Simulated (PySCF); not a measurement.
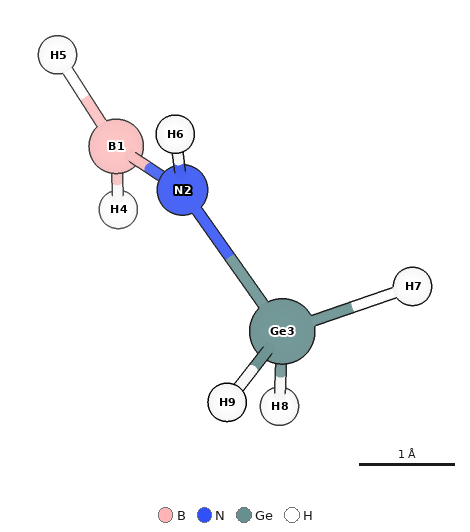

The input geometry (ball-and-stick view, seen at a tilt; atoms are numbered from 1 in the order of the input). Sticks mark near contacts. Bond lengths as drawn: B–H 1.15 to 1.17 Å, B–N 1.42 Å, Ge–H 1.48 to 1.51 Å, Ge–N 1.84 Å and H–N 1.01 Å.

# Geometry relaxation, with input and output: GeBNH6

GeBNH6, computed with PBE0-D3(BJ)/def2-SVP geometry optimisation, gas phase (PySCF 2.14.0).

It belongs to a series of runs on one base structure; here: H on N replaced by BH2.

### The program's output
```
step   0  E = -2159.54601378  max force = 0.043502
step   1  E = -2159.55133172  max force = 0.010773
step   2  E = -2159.55180707  max force = 0.001919
step   3  E = -2159.55187590  max force = 0.001595
step   4  E = -2159.55192235  max force = 0.001448
step   5  E = -2159.55194748  max force = 0.000675
step   6  E = -2159.55195471  max force = 0.000353
optimisation converged
```

### Trajectory as extended XYZ (Å, eV, eV/Å), 7 frames, from step=0 to step=6
```
9
Properties=species:S:1:pos:R:3:forces:R:3 step=0 energy=-58764.24021
B     1.6015   -0.2637   -0.2144   -2.2369   0.5511   0.2887
N     0.4285    0.0744    0.5050    0.9912  -0.1982  -0.0643
Ge   -1.3414    0.1277   -0.0046    0.6027   0.2578   0.2656
H     1.4973   -0.5231   -1.3516   -0.0803  -0.3429  -1.0081
H     2.6251   -0.2172    0.2985    1.5318   0.0102   0.8728
H     0.5681    0.3288    1.4774    0.0542   0.0034   0.1090
H    -2.0831   -0.8569    0.8361   -0.5226  -0.6151   0.4508
H    -1.3875   -0.2021   -1.4487   -0.0782  -0.2103  -0.9627
H    -1.8506    1.5150    0.2960   -0.2618   0.5441   0.0483
9
Properties=species:S:1:pos:R:3:forces:R:3 step=1 energy=-58764.38492
B     1.5684   -0.0323   -0.2765    0.5540  -0.2573   0.0282
N     0.4643    0.0222    0.5648   -0.4635   0.1534  -0.0007
Ge   -1.3238   -0.0075    0.0454   -0.1235  -0.0316   0.0089
H     1.4311   -0.2404   -1.4641   -0.0472   0.0921   0.0329
H     2.6816    0.0669    0.2203   -0.1845   0.0475  -0.1587
H     0.6298    0.2052    1.5491    0.0247  -0.0359   0.0516
H    -2.0893   -1.0692    0.8879    0.1590   0.1677  -0.1603
H    -1.3546   -0.3412   -1.4637    0.0248   0.0372   0.2452
H    -1.9422    1.3885    0.3240    0.0562  -0.1731  -0.0471
9
Properties=species:S:1:pos:R:3:forces:R:3 step=2 energy=-58764.39785
B     1.5757   -0.0523   -0.2645   -0.0391   0.0431  -0.0307
N     0.4589    0.0249    0.5709    0.0112   0.0987   0.0527
Ge   -1.3211   -0.0028    0.0435    0.0138  -0.0183   0.0066
H     1.3931   -0.2194   -1.4508    0.0774  -0.0284  -0.0242
H     2.6925    0.0653    0.1991   -0.0815  -0.0435  -0.0178
H     0.6212    0.2003    1.5583    0.0106  -0.0394   0.0236
H    -2.0748   -1.0575    0.8748    0.0066  -0.0099  -0.0025
H    -1.3330   -0.3463   -1.4488    0.0032  -0.0051  -0.0048
H    -1.9473    1.3801    0.3046   -0.0021   0.0028  -0.0028
9
Properties=species:S:1:pos:R:3:forces:R:3 step=3 energy=-58764.39973
B     1.5691   -0.0494   -0.2705   -0.0041  -0.0020   0.0820
N     0.4556    0.0376    0.5709    0.0326   0.0749  -0.0711
Ge   -1.3231    0.0004    0.0457    0.0110  -0.0117   0.0120
H     1.4192   -0.2224   -1.4608   -0.0443  -0.0013   0.0142
H     2.6780    0.0506    0.2057    0.0270  -0.0100   0.0065
H     0.6222    0.2035    1.5598    0.0201  -0.0320  -0.0251
H    -2.0646   -1.0604    0.8751   -0.0261  -0.0375   0.0236
H    -1.3312   -0.3446   -1.4441   -0.0007  -0.0094  -0.0454
H    -1.9598    1.3768    0.3054   -0.0155   0.0289   0.0032
9
Properties=species:S:1:pos:R:3:forces:R:3 step=4 energy=-58764.40099
B     1.5719   -0.0449   -0.2672   -0.0218  -0.0652   0.0091
N     0.4561    0.0482    0.5683    0.0087   0.0745  -0.0108
Ge   -1.3235    0.0013    0.0442    0.0065  -0.0150  -0.0004
H     1.4144   -0.2230   -1.4558   -0.0071   0.0174  -0.0025
H     2.6820    0.0392    0.2091    0.0201   0.0133   0.0098
H     0.6235    0.2064    1.5579    0.0016  -0.0186   0.0001
H    -2.0593   -1.0665    0.8740   -0.0044  -0.0086   0.0043
H    -1.3302   -0.3436   -1.4477   -0.0004  -0.0007  -0.0103
H    -1.9693    1.3751    0.3046   -0.0032   0.0029   0.0007
9
Properties=species:S:1:pos:R:3:forces:R:3 step=5 energy=-58764.40167
B     1.5715   -0.0465   -0.2637   -0.0063  -0.0238  -0.0240
N     0.4560    0.0607    0.5693   -0.0074   0.0347   0.0064
Ge   -1.3226    0.0019    0.0419   -0.0057  -0.0148  -0.0018
H     1.4098   -0.2184   -1.4526    0.0075   0.0029  -0.0019
H     2.6827    0.0293    0.2120    0.0121   0.0037   0.0092
H     0.6238    0.2099    1.5600   -0.0089  -0.0063   0.0067
H    -2.0525   -1.0721    0.8715    0.0055   0.0088  -0.0076
H    -1.3241   -0.3445   -1.4509    0.0004   0.0050   0.0128
H    -1.9793    1.3719    0.2998    0.0028  -0.0102   0.0002
9
Properties=species:S:1:pos:R:3:forces:R:3 step=6 energy=-58764.40187
B     1.5731   -0.0467   -0.2614   -0.0078  -0.0048  -0.0182
N     0.4546    0.0725    0.5664    0.0053   0.0023   0.0088
Ge   -1.3237    0.0022    0.0400    0.0012  -0.0071  -0.0057
H     1.4167   -0.2180   -1.4512    0.0034  -0.0008   0.0005
H     2.6829    0.0218    0.2198    0.0027   0.0016   0.0057
H     0.6208    0.2143    1.5585   -0.0091   0.0058   0.0066
H    -2.0455   -1.0772    0.8690    0.0033   0.0041  -0.0035
H    -1.3235   -0.3435   -1.4525   -0.0001   0.0029   0.0034
H    -1.9901    1.3668    0.2986    0.0011  -0.0040   0.0023
```

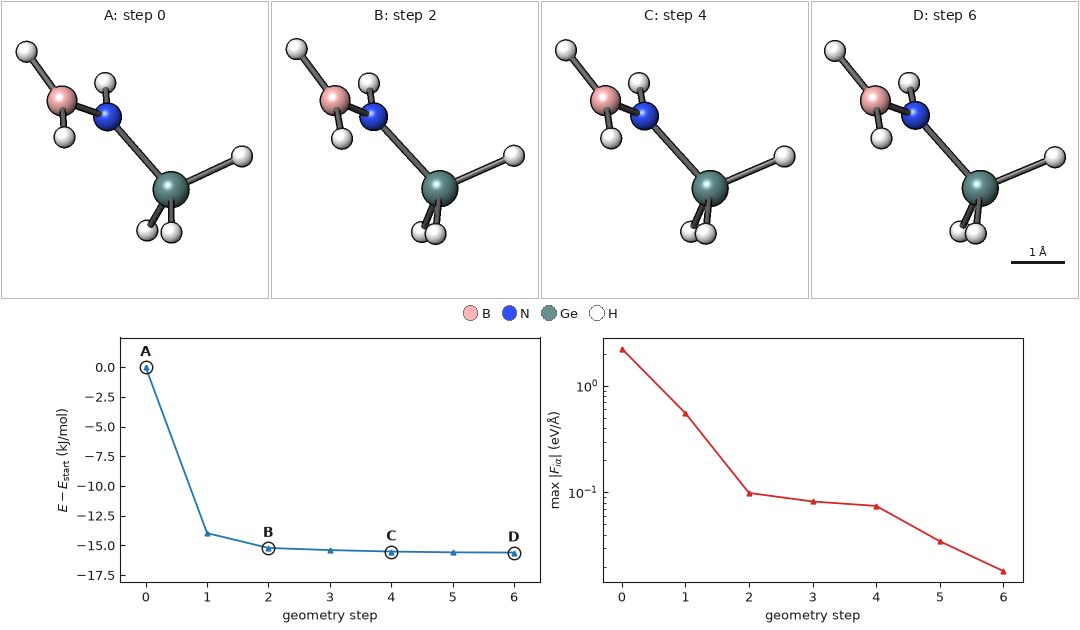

Frames of the relaxation (ball-and-stick view, seen at a tilt) above the curves, on which the letters mark them (steps are counted from 0).

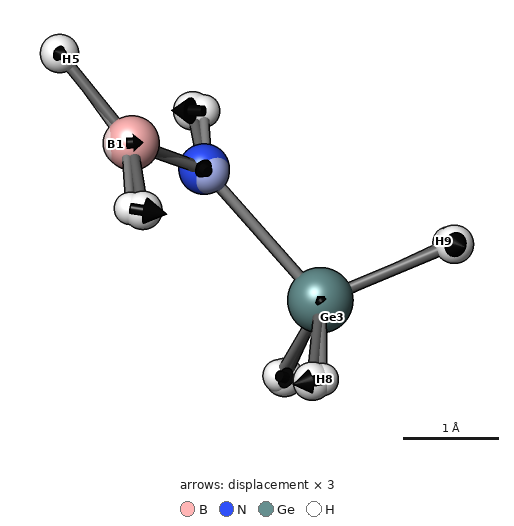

Start (faint) and end (solid) with the displacements as black arrows, magnified 3 times (ball-and-stick view, seen at a tilt). The two geometries are laid on each other by the best rigid fit. After 6 geometry steps the energy has fallen by 15.6 kJ/mol. The largest force component goes from 2.2 to 0.018 eV/Å. The largest moves after the best rigid fit, 0.14 Å, are those of H4 and H6. By element the largest moves are H 0.14 Å, N 0.07 Å, B 0.06 Å, Ge 0.03 Å. Among the contacts that change: B1–H5 1.146 → 1.212 Å, Ge3–H8 1.482 → 1.532 Å, Ge3–H7 1.492 → 1.541 Å, B1–H4 1.171 → 1.212 Å. Among the angles that change: B1–N2–Ge3 131.4° → 126.6°, Ge3–N2–H6 113.0° → 116.0°, N2–Ge3–H9 107.2° → 109.5°. (Atoms are counted from 1 in the order of the input.)

This output came from the following input.

### The input
```
{"job": {"xc": "PBE0", "basis": "def2-SVP", "d3": "d3bj", "grid": 1, "shake": 0.01, "kind": "geom"}, "charge": 0, "multiplicity": 1}
B      1.601500    -0.263660    -0.214420
N      0.428460     0.074370     0.504990
Ge    -1.341400     0.127700    -0.004630
H      1.497290    -0.523110    -1.351630
H      2.625090    -0.217240     0.298490
H      0.568120     0.328840     1.477380
H     -2.083130    -0.856920     0.836100
H     -1.387470    -0.202100    -1.448720
H     -1.850650     1.514970     0.295960
```

The first line tells a small driver script what to run in PySCF; the rest is the geometry in Å.

Run as:
```bash
OMP_NUM_THREADS=1 python <driver script> task.json out
```

### Key numbers

| quantity | value |
| --- | --- |
| outcome | converged |
| total energy | −2159.551955 hartree |
| dipole moment | 1.88 D |
| point group | C1 |
| hardware | 1 CPU thread, shared host |
| wall time | 16 s |
| peak memory | 0.37 GiB |

Hardware: one thread of Arm Neoverse V2. The machine was shared with other jobs.
